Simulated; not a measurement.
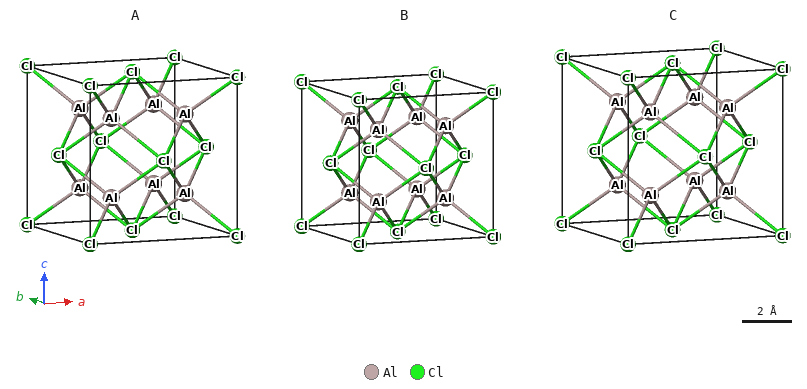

3 geometries from one relaxation of crystalline Al$_{2}$Cl (a generated structure, set up in Fm-3m) (coarse preliminary run), in shuffled order. A ball-and-stick model of the conventional cell (4 times the calculation's cell), seen slightly off an axis. Lengths and directions refer to the drawn axes.

All numbers below come from DFT PBE, scalar-relativistic, plane waves, PAW. Settings: plane-wave cutoff 420 eV; k-point mesh 6 × 6 × 6; occupations gaussian; smearing width 0.1 eV; no spin polarisation; cell and atoms relaxed; force threshold 0.04 eV/Å; at most 70 steps.

**Put them in the order of the run, from the start to the converged end.**

B, A, C. They are steps 0, 2, 5, at +1.280 eV per cell of the calculation, +0.151 eV per cell of the calculation relative to the last. After 4 accepted moves (5 points after the start) the energy has fallen by 1.280 eV per cell of the calculation. All forces vanish by symmetry, so only the cell relaxes. Pressure: 17.70 GPa at the start and 0.18 GPa at the end. At 1 point the geometry stayed and the basis and grid were re-selected for the new cell (energy shift of 18.5 meV per cell of the calculation at most each time). The atoms keep their places relative to the cell (all moves are under 0.005 Å). Cell: a = b = c 6.014 → 6.928 Å (+15.2 %). Volume +52.9 %. Some distances before and after: Al–Cl 2.604 → 3.000 Å. The space group stays Fm-3m (No. 225). The run took 6.1 s on 1 thread of Intel(R) Xeon(R) Processor @ 2.70GHz (shared host), peak memory 0.35 GiB.
